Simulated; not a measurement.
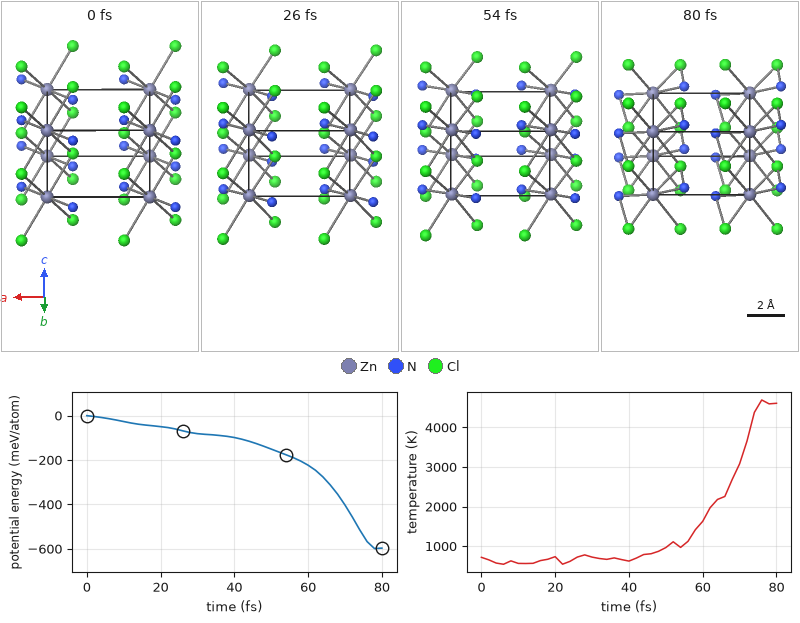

A Born-Oppenheimer molecular dynamics run of a 5-atom cell of ZnN₂Cl₂, 80 fs long. Frames and the history of the run. Style: ball-and-stick. Shown: the simulation cell, from a free direction. Bonds to atoms that aren't drawn are left out.

Theory: DFT, PAW plane waves, PBE. Run with plane-wave cutoff 420 eV; k-point mesh 3 × 3 × 4; cold smearing 0.15 eV; Langevin thermostat and barostat (NPT); set temperature 900 K; time step 2 fs; target pressure 1 GPa.

The input:
```yaml
crystal:
  lattice:
    - [3.951864, 3.951864, 0.0]
    - [3.951864, -3.951864, 0.0]
    - [0.0, 0.0, -3.951864]
  atoms:
    - { symbol: Zn, position: [0.0, 0.0, 0.0] }
    - { symbol: "N", position: [0.25, 0.75, 0.0] }
    - { symbol: "N", position: [0.75, 0.25, 0.0] }
    - { symbol: Cl, position: [0.25, 0.25, 0.5] }
    - { symbol: Cl, position: [0.75, 0.75, 0.5] }
kpoints:
  mp_grid: { grid: [3, 3, 4] }
magnetization:
  spin_polarized: false
scf:
  occupations: { method: cold, width: 0.15 }
hamiltonian:
  pseudopotentials: { kind: paw }
  xc: pbe
basis:
  ecutwfc: 420
md:
  timestep: 2.0
  n_steps: 40
  ensemble: npt_langevin
  temperature: 900.0
  initial_velocities: maxwell_boltzmann
  seed: 630597
  pressure: 1.0
```

Command:
```bash
dft run input.yaml --threads 2 --pin off --max-ram 2560MiB --backend cpu --events-out ev --progress --plain --runs-dir out
```

Q: What happens in this trajectory?

A: Root-mean-square distances from the starting positions over the second half, with the common drift of all atoms taken out: N 0.55 Å, Cl 0.45 Å, Zn 0.16 Å. The run lasts only 80 fs, too short to tell vibration from diffusion. Bond changes: one Cl–N bond forms at about 72 fs. With so few atoms the kinetic temperature swings widely, between 550 and 4700 K; its mean in the second half is 2150 K. That is above the set 900 K, because the structure releases potential energy faster than the thermostat removes it. The potential energy still changes at the end, so equilibrium isn't shown. The potential energy in the second half lies on average 286 meV per atom below the first frame. The mean pressure there is 0.3 GPa. The volume ends −16.2 % from the start.

Limits of the set-up: the k-point mesh may be coarse for a cell with partly filled bands.

The run took of the order of 2.2 core-minutes on a shared host.
